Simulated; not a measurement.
Run report: CH₉AsSi₂, nudged elastic band (part 1 of 2)

System: CH₉AsSi₂.
Method: RKS revPBE-D4/def2-SVP.

One setting was made poor on purpose. It belongs to a series of runs on one base structure; here: band between the two ends. Figures and captions count atoms from 1; the log counts them from 0 in places.

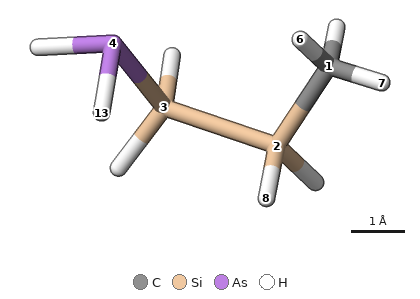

**Figure 1.** The input geometry (stick view, seen at a tilt; atoms are numbered from 1 in the order of the input).

Key numbers

| quantity | value |
| --- | --- |
| outcome | converged |
| barrier, forward | 2.958 eV |
| barrier, backward | 1.433 eV |
| hardware | 2 threads of Intel Xeon @ 2.50GHz (Skylake/Cascade Lake), 189 GiB of memory available, shared host |
| wall time | 16 min (CPU time 30 min) |
| peak memory | 0.2 GiB |

Remarks

A deliberately poor setting: spring. The order of the saddle point was not checked.

Input file
```yaml
crystal:
  periodic: [false, false, false]
  atoms:
    - { symbol: C, position_ang: [-1.45099, 0.485622, 1.455303] }
    - { symbol: Si, position_ang: [-0.720396, -1.011616, 0.539664] }
    - { symbol: Si, position_ang: [1.359336, -0.409513, -0.384259] }
    - { symbol: As, position_ang: [0.972991, 1.556254, -1.71525] }
    - { symbol: H, position_ang: [-0.785463, 0.796848, 2.285969] }
    - { symbol: H, position_ang: [-1.565345, 1.346491, 0.76533] }
    - { symbol: H, position_ang: [-2.447311, 0.243334, 1.878383] }
    - { symbol: H, position_ang: [-1.633109, -1.431262, -0.586242] }
    - { symbol: H, position_ang: [-0.569392, -2.186927, 1.473787] }
    - { symbol: H, position_ang: [2.317083, -0.016086, 0.713365] }
    - { symbol: H, position_ang: [1.984034, -1.532149, -1.172991] }
    - { symbol: H, position_ang: [2.318709, 1.404547, -2.453559] }
    - { symbol: H, position_ang: [0.240352, 0.719755, -2.7845] }
basis:
  gaussian: { orbitals: def2-SVP }
hamiltonian:
  xc: revpbe
  dispersion: d4
neb:
  order_check: false
  images: 5
  f_tol: 0.03
  max_iterations: 60
  spring: 0.1
  final_atoms:
    - { symbol: C, position_ang: [-1.24231138, 0.43784093, 1.33682256] }
    - { symbol: Si, position_ang: [-0.63576469, -1.20570874, 0.57807169] }
    - { symbol: Si, position_ang: [1.64001469, -1.32048833, -0.19515816] }
    - { symbol: As, position_ang: [1.21337837, 0.57430216, -1.63536196] }
    - { symbol: H, position_ang: [-0.56617601, 0.7510623, 2.15849969] }
    - { symbol: H, position_ang: [-1.2616271, 1.25193103, 0.58356544] }
    - { symbol: H, position_ang: [-2.26770143, 0.33351671, 1.74854956] }
    - { symbol: H, position_ang: [-1.58065331, -1.59419063, -0.54062793] }
    - { symbol: H, position_ang: [-0.76417312, -2.285508, 1.62974951] }
    - { symbol: H, position_ang: [2.1361472, -0.28994501, 0.84791411] }
    - { symbol: H, position_ang: [0.48520124, 1.88774616, -1.29425988] }
    - { symbol: H, position_ang: [2.43588428, 1.19716265, -2.30778549] }
    - { symbol: H, position_ang: [0.42828026, 0.22757676, -2.89497914] }
  initial_path:
    images:
      - { positions_ang: [[-1.45099, 0.485622, 1.455303], [-0.720396, -1.011616, 0.539664], [1.359336, -0.409513, -0.384259], [0.972991, 1.556254, -1.71525], [-0.785463, 0.796848, 2.285969], [-1.565345, 1.346491, 0.76533], [-2.447311, 0.243334, 1.878383], [-1.633109, -1.431262, -0.586242], [-0.569392, -2.186927, 1.473787], [2.317083, -0.016086, 0.713365], [1.984034, -1.532149, -1.172991], [2.318709, 1.404547, -2.453559], [0.240352, 0.719755, -2.7845]] }
      - { positions_ang: [[-1.39554762, 0.44596838, 1.46015044], [-0.76469565, -1.03253945, 0.50782639], [1.27641446, -0.50863607, -0.42508774], [1.01539917, 1.43119764, -1.75530623], [-0.71220702, 0.72427338, 2.26828315], [-1.50338421, 1.33981372, 0.7780451], [-2.39456166, 0.24267931, 1.89684838], [-1.69281776, -1.37968934, -0.5961809], [-0.63602965, -2.20518664, 1.43399827], [2.26306394, -0.18120984, 0.66887078], [2.02651393, -0.75964623, -0.91528748], [2.34060668, 1.21124614, -2.48121985], [0.19774438, 0.637027, -2.82594032]] }
      - { positions_ang: [[-1.34010523, 0.40631477, 1.46499789], [-0.8089953, -1.0534629, 0.47598879], [1.19349292, -0.60775914, -0.46591648], [1.05780733, 1.30614128, -1.79536245], [-0.63895103, 0.65169876, 2.2505973], [-1.44142342, 1.33313644, 0.79076021], [-2.34181232, 0.24202462, 1.91531376], [-1.75252652, -1.32811668, -0.60611979], [-0.70266729, -2.22344628, 1.39420953], [2.20904488, -0.34633368, 0.62437656], [2.06899387, 0.01285654, -0.65758397], [2.36250436, 1.01794528, -2.50888071], [0.15513675, 0.554299, -2.86738064]] }
      - { positions_ang: [[-1.28466285, 0.36666115, 1.46984533], [-0.85329496, -1.07438635, 0.44415118], [1.11057139, -0.70688222, -0.50674521], [1.1002155, 1.18108492, -1.83541868], [-0.56569505, 0.57912413, 2.23291145], [-1.37946263, 1.32645916, 0.80347531], [-2.28906298, 0.24136992, 1.93377915], [-1.81223528, -1.27654402, -0.61605869], [-0.76930494, -2.24170591, 1.3544208], [2.15502582, -0.51145752, 0.57988234], [2.1114738, 0.78535931, -0.39988045], [2.38440204, 0.82464443, -2.53654156], [0.11252913, 0.47157099, -2.90882097]] }
      - { positions_ang: [[-1.27054569, 0.39038774, 1.42550441], [-0.78078487, -1.11816048, 0.48879135], [1.28705249, -0.91141759, -0.40288286], [1.13793645, 0.978824, -1.7687331], [-0.56585537, 0.63643686, 2.20810753], [-1.34018412, 1.30161645, 0.73017202], [-2.28194246, 0.27208552, 1.87203595], [-1.73504129, -1.38242622, -0.5909151], [-0.76759433, -2.25630661, 1.44619704], [2.14873295, -0.43762002, 0.66922626], [1.56938295, 1.15282159, -0.69800693], [2.40156279, 0.94881717, -2.46028954], [0.2177795, 0.39023958, -2.90420703]] }
      - { positions_ang: [[-1.25642854, 0.41411434, 1.38116349], [-0.70827478, -1.16193461, 0.53343152], [1.46353359, -1.11595296, -0.29902051], [1.17565741, 0.77656308, -1.70204753], [-0.56601569, 0.69374958, 2.18330361], [-1.30090561, 1.27677374, 0.65686873], [-2.27482194, 0.30280112, 1.81029276], [-1.6578473, -1.48830842, -0.56577152], [-0.76588373, -2.2709073, 1.53797327], [2.14244007, -0.36378251, 0.75857019], [1.0272921, 1.52028388, -0.9961334], [2.41872353, 1.07298991, -2.38403751], [0.32302988, 0.30890817, -2.89959308]] }
      - { positions_ang: [[-1.24231138, 0.43784093, 1.33682256], [-0.63576469, -1.20570874, 0.57807169], [1.64001469, -1.32048833, -0.19515816], [1.21337837, 0.57430216, -1.63536196], [-0.56617601, 0.7510623, 2.15849969], [-1.2616271, 1.25193103, 0.58356544], [-2.26770143, 0.33351671, 1.74854956], [-1.58065331, -1.59419063, -0.54062793], [-0.76417312, -2.285508, 1.62974951], [2.1361472, -0.28994501, 0.84791411], [0.48520124, 1.88774616, -1.29425988], [2.43588428, 1.19716265, -2.30778549], [0.42828026, 0.22757676, -2.89497914]] }
```

Launched with:
```bash
dft run input.yaml --threads 2 --pin off --max-ram 3072MiB --backend cpu --events-out ev --progress --plain --runs-dir out
```

Output
```
Engine: dft, x86_64-unknown-linux-gnu
Functional definition: revPBE
  parameter kappa = 1.245
  parameter beta = 0.06672455060314922
  exchange = pbe_x(kappa = kappa, mu = beta*pi^2/3)
  correlation = pbe_c(beta = beta)
1435 factors; their error is unknown
mean field evaluation 1: about -77752.6224 eV, gradient 5.0e1 eV
mean field evaluation 2: about -77744.4544 eV, gradient 6.9e1 eV
mean field evaluation 4: about -77758.9732 eV, gradient 3.0e0 eV
mean field evaluation 8: about -77759.0059 eV, gradient 6.1e-2 eV
mean field evaluation 16: about -77758.8968 eV, gradient 9.7e-5 eV
mean field -77758.89679634 eV, -2857.5867503921 hartree, gradient 1.6e-5 eV, S^2 0.000000; 0 other end points of the search recorded, 0 dependent functions left out
the calculation of the forces begins
reference -77758.89684639 eV, -2857.5867522314 hartree; 38, 38 occupied and 89, 89 virtual orbitals, 1435 factors
1435 factors; their error is unknown
mean field evaluation 32: about -77757.2907 eV, gradient 5.1e-3 eV
mean field -77757.29066177 eV, -2857.5277260353 hartree, gradient 2.2e-5 eV, S^2 0.000000; 0 other end points of the search recorded, 0 dependent functions left out
[... from here on the field's lines of each further geometry are left out, up to the last ...]
NEB iter   1: max|band force component| = 3.182e1 eV/Å  barrier→ = 8.1564 eV  barrier← = 6.6308 eV  Δτ_max = 0.2000 Å  (223 SCF iters)
NEB iter   2: max|band force component| = 9.630e0 eV/Å  barrier→ = 4.2912 eV  barrier← = 2.7655 eV  Δτ_max = 0.2000 Å  (174 SCF iters)
NEB iter   3: max|band force component| = 5.004e0 eV/Å  barrier→ = 3.3663 eV  barrier← = 1.8407 eV  Δτ_max = 0.2000 Å  (156 SCF iters)
NEB iter   4: max|band force component| = 1.917e0 eV/Å  barrier→ = 2.8938 eV  barrier← = 1.3682 eV  Δτ_max = 0.1993 Å  (151 SCF iters)
NEB iter   5: max|band force component| = 3.010e0 eV/Å  barrier→ = 2.6237 eV  barrier← = 1.0981 eV  Δτ_max = 0.1003 Å  (154 SCF iters)
NEB iter   6: max|band force component| = 8.926e-1 eV/Å  barrier→ = 2.4868 eV  barrier← = 0.9612 eV  Δτ_max = 0.2000 Å  (144 SCF iters)
NEB iter   7: max|band force component| = 6.044e-1 eV/Å  barrier→ = 2.3559 eV  barrier← = 0.8302 eV  Δτ_max = 0.2000 Å  (142 SCF iters)
NEB iter   8: max|band force component| = 5.776e-1 eV/Å  barrier→ = 2.3469 eV  barrier← = 0.8212 eV  Δτ_max = 0.2000 Å  (142 SCF iters)
NEB iter   9: max|band force component| = 2.149e0 eV/Å  barrier→ = 2.6544 eV  barrier← = 1.1288 eV  CI = image 5  Δτ_max = 0.1987 Å  (143 SCF iters)
NEB iter  10: max|band force component| = 1.610e0 eV/Å  barrier→ = 2.7420 eV  barrier← = 1.2164 eV  CI = image 5  Δτ_max = 0.1997 Å  (140 SCF iters)
NEB iter  11: max|band force component| = 1.100e0 eV/Å  barrier→ = 3.0935 eV  barrier← = 1.5678 eV  CI = image 5  Δτ_max = 0.1999 Å  (154 SCF iters)
NEB iter  12: max|band force component| = 4.218e-1 eV/Å  barrier→ = 3.0601 eV  barrier← = 1.5345 eV  CI = image 5  Δτ_max = 0.1979 Å  (139 SCF iters)
NEB iter  13: max|band force component| = 2.472e-1 eV/Å  barrier→ = 3.0296 eV  barrier← = 1.5040 eV  CI = image 5  Δτ_max = 0.1668 Å  (141 SCF iters)
NEB iter  14: max|band force component| = 4.826e-1 eV/Å  barrier→ = 3.0226 eV  barrier← = 1.4969 eV  CI = image 5  Δτ_max = 0.0863 Å  (144 SCF iters)
NEB iter  15: max|band force component| = 2.057e-1 eV/Å  barrier→ = 3.0154 eV  barrier← = 1.4898 eV  CI = image 5  Δτ_max = 0.1681 Å  (143 SCF iters)
NEB iter  16: max|band force component| = 2.902e-1 eV/Å  barrier→ = 3.0080 eV  barrier← = 1.4823 eV  CI = image 5  Δτ_max = 0.0858 Å  (142 SCF iters)
NEB iter  17: max|band force component| = 2.863e-1 eV/Å  barrier→ = 2.9993 eV  barrier← = 1.4737 eV  CI = image 5  Δτ_max = 0.0849 Å  (144 SCF iters)
NEB iter  18: max|band force component| = 2.013e-1 eV/Å  barrier→ = 2.9913 eV  barrier← = 1.4657 eV  CI = image 5  Δτ_max = 0.0847 Å  (146 SCF iters)
NEB iter  19: max|band force component| = 1.751e-1 eV/Å  barrier→ = 2.9838 eV  barrier← = 1.4581 eV  CI = image 5  Δτ_max = 0.0848 Å  (146 SCF iters)
NEB iter  20: max|band force component| = 1.882e-1 eV/Å  barrier→ = 2.9767 eV  barrier← = 1.4511 eV  CI = image 5  Δτ_max = 0.0423 Å  (145 SCF iters)
NEB iter  21: max|band force component| = 1.208e-1 eV/Å  barrier→ = 2.9734 eV  barrier← = 1.4478 eV  CI = image 5  Δτ_max = 0.0423 Å  (147 SCF iters)
NEB iter  22: max|band force component| = 8.424e-2 eV/Å  barrier→ = 2.9700 eV  barrier← = 1.4444 eV  CI = image 5  Δτ_max = 0.0423 Å  (147 SCF iters)
NEB iter  23: max|band force component| = 8.410e-2 eV/Å  barrier→ = 2.9669 eV  barrier← = 1.4413 eV  CI = image 5  Δτ_max = 0.0423 Å  (146 SCF iters)
NEB iter  24: max|band force component| = 6.308e-2 eV/Å  barrier→ = 2.9641 eV  barrier← = 1.4385 eV  CI = image 5  Δτ_max = 0.0423 Å  (147 SCF iters)
NEB iter  25: max|band force component| = 5.728e-2 eV/Å  barrier→ = 2.9618 eV  barrier← = 1.4362 eV  CI = image 5  Δτ_max = 0.0423 Å  (147 SCF iters)
NEB iter  26: max|band force component| = 5.661e-2 eV/Å  barrier→ = 2.9604 eV  barrier← = 1.4347 eV  CI = image 5  Δτ_max = 0.0423 Å  (147 SCF iters)
NEB iter  27: max|band force component| = 4.253e-2 eV/Å  barrier→ = 2.9595 eV  barrier← = 1.4338 eV  CI = image 5  Δτ_max = 0.0423 Å  (147 SCF iters)
NEB iter  28: max|band force component| = 6.669e-2 eV/Å  barrier→ = 2.9593 eV  barrier← = 1.4337 eV  CI = image 5  Δτ_max = 0.0211 Å  (148 SCF iters)
NEB iter  29: max|band force component| = 5.407e-2 eV/Å  barrier→ = 2.9592 eV  barrier← = 1.4335 eV  CI = image 5  Δτ_max = 0.0211 Å  (151 SCF iters)
NEB iter  30: max|band force component| = 3.333e-2 eV/Å  barrier→ = 2.9589 eV  barrier← = 1.4333 eV  CI = image 5  Δτ_max = 0.0423 Å  (152 SCF iters)
NEB iter  31: max|band force component| = 3.655e-2 eV/Å  barrier→ = 2.9587 eV  barrier← = 1.4331 eV  CI = image 5  Δτ_max = 0.0423 Å  (149 SCF iters)
NEB iter  32: max|band force component| = 3.899e-2 eV/Å  barrier→ = 2.9585 eV  barrier← = 1.4329 eV  CI = image 5  Δτ_max = 0.0423 Å  (149 SCF iters)
NEB iter  33: max|band force component| = 3.771e-2 eV/Å  barrier→ = 2.9584 eV  barrier← = 1.4328 eV  CI = image 5  Δτ_max = 0.0422 Å  (150 SCF iters)
NEB iter  34: max|band force component| = 3.968e-2 eV/Å  barrier→ = 2.9583 eV  barrier← = 1.4327 eV  CI = image 5  Δτ_max = 0.0421 Å  (151 SCF iters)
NEB iter  35: max|band force component| = 3.372e-2 eV/Å  barrier→ = 2.9583 eV  barrier← = 1.4326 eV  CI = image 5  Δτ_max = 0.0422 Å  (142 SCF iters)
NEB iter  36: max|band force component| = 3.540e-2 eV/Å  barrier→ = 2.9582 eV  barrier← = 1.4326 eV  CI = image 5  Δτ_max = 0.0421 Å  (134 SCF iters)
```
